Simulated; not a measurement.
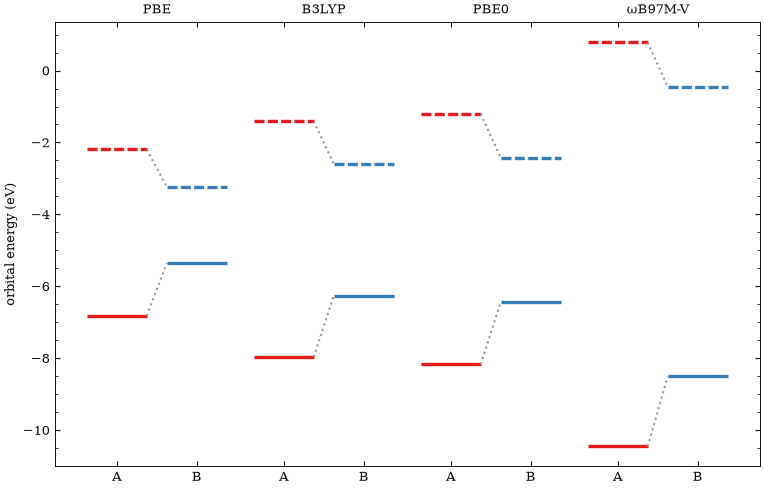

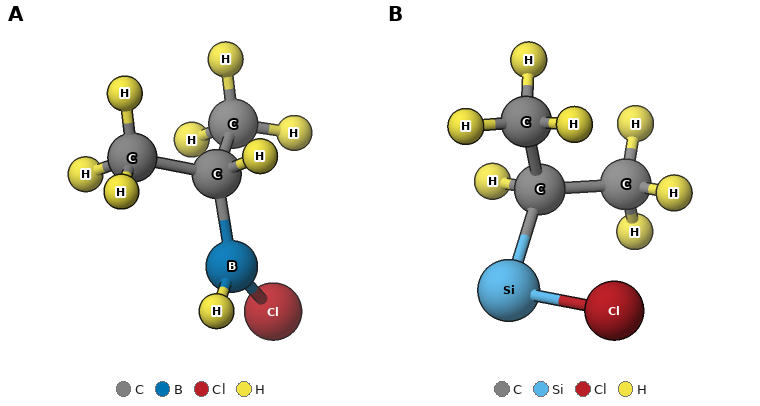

One change: A, C₃H₈BCl (SMILES CC(C)BCl), becomes B, C₃H₇ClSi (SMILES CC(C)[Si]Cl). BHCl (bound through B) on C is replaced by SiCl (bound through Si). HOMO (solid) and LUMO (dashed) computed in def2-TZVPP at PBE0-D4/def2-TZVP geometries, both minima by their frequencies, gas phase. Empty levels above zero depend strongly on the basis.

Question: What does the change do to HOMO and LUMO?

Answer: PBE: the HOMO rises by 1.46 eV, the LUMO falls by 1.04 eV, and the separation goes from 4.62 to 2.12 eV. B3LYP: the HOMO rises by 1.71 eV, the LUMO falls by 1.18 eV, and the separation goes from 6.55 to 3.66 eV. PBE0: the HOMO rises by 1.74 eV, the LUMO falls by 1.22 eV, and the separation goes from 6.97 to 4.01 eV. ωB97M-V: the HOMO rises by 1.94 eV, the LUMO falls by 1.24 eV, and the separation goes from 11.23 to 8.05 eV.

Question: Do the functionals agree on the effect?

Answer: They agree on the direction for both levels; the HOMO shift lies between 1.46 and 1.94 eV and the LUMO shift between −1.24 and −1.04 eV, while the separations themselves differ by up to 6.6 eV between functionals.

Note: one conformer of each flexible molecule.
